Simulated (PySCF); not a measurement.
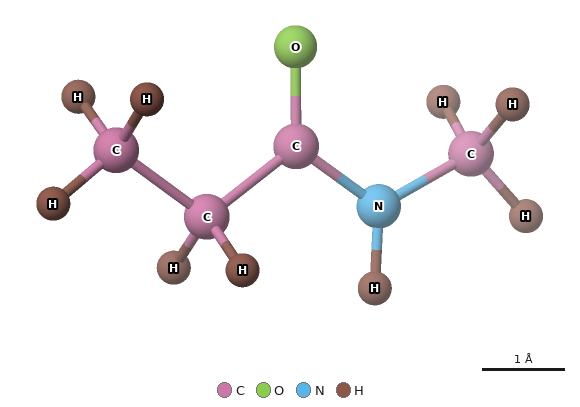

This is the input geometry for a relaxation of C$_{4}$H$_{9}$NO. Style: ball-and-stick. Shown at a tilt.

The start comes from MMFF94s.

All numbers below come from PBE0-D3(BJ)/def2-SVP geometry optimisation, gas phase (PySCF 2.14.0, density-fitted response routines).

```xyz
15

C    -2.3388    0.3523    0.6536
C    -1.1987   -0.3111   -0.0970
C     0.1594    0.2060    0.3354
O     0.3220    1.0640    1.1951
N     1.1996   -0.3928   -0.3429
C     2.5670   -0.0331   -0.0708
H    -2.3396    1.4351    0.4903
H    -3.3006   -0.0454    0.3154
H    -2.2553    0.1759    1.7311
H    -1.3118   -0.1319   -1.1722
H    -1.2273   -1.3936    0.0710
H     1.0035   -1.0959   -1.0431
H     2.7073    1.0324   -0.2722
H     3.2210   -0.6245   -0.7154
H     2.7924   -0.2376    0.9793
```

Q: What does the optimiser find from here?

A: O4 moves most after the best rigid fit: 0.18 Å. By element the largest moves are O 0.18 Å, H 0.13 Å, C 0.07 Å, N 0.04 Å. Some distances before and after: C3–N5 1.379 → 1.360 Å, C3–O4 1.226 → 1.216 Å, C1–H8 1.094 → 1.100 Å. Bond angles that change, for instance: C2–C3–N5 112.8° → 115.2°, H10–C2–H11 108.0° → 105.7°, H13–C6–H15 109.4° → 107.2°. The energy falls by 1.11 kcal/mol in 7 geometry steps. Largest force component: 0.75 eV/Å at the start, 0.012 eV/Å at the end.

The structure at the end:

```xyz
15

C    -2.3341    0.3353    0.6851
C    -1.2250   -0.2908   -0.1362
C     0.1516    0.2180    0.2624
O     0.3180    1.1413    1.0360
N     1.1974   -0.4264   -0.3200
C     2.5555   -0.0357   -0.0454
H    -2.3077    1.4304    0.5992
H    -3.3203   -0.0215    0.3545
H    -2.2171    0.0957    1.7518
H    -1.3643   -0.0760   -1.2107
H    -1.2368   -1.3911   -0.0473
H     1.0172   -1.1903   -0.9555
H     2.7104    1.0333   -0.2603
H     3.2386   -0.6263   -0.6695
H     2.8165   -0.1958    1.0136
```

The end point in the same view:

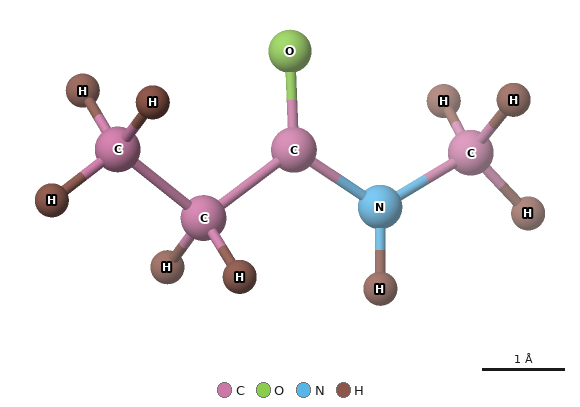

Timing: the PBE0-D3(BJ)/def2-SVP geometry optimisation behind this (15 atoms in its input) took 75 s (wall time) on one thread (processor not recorded).
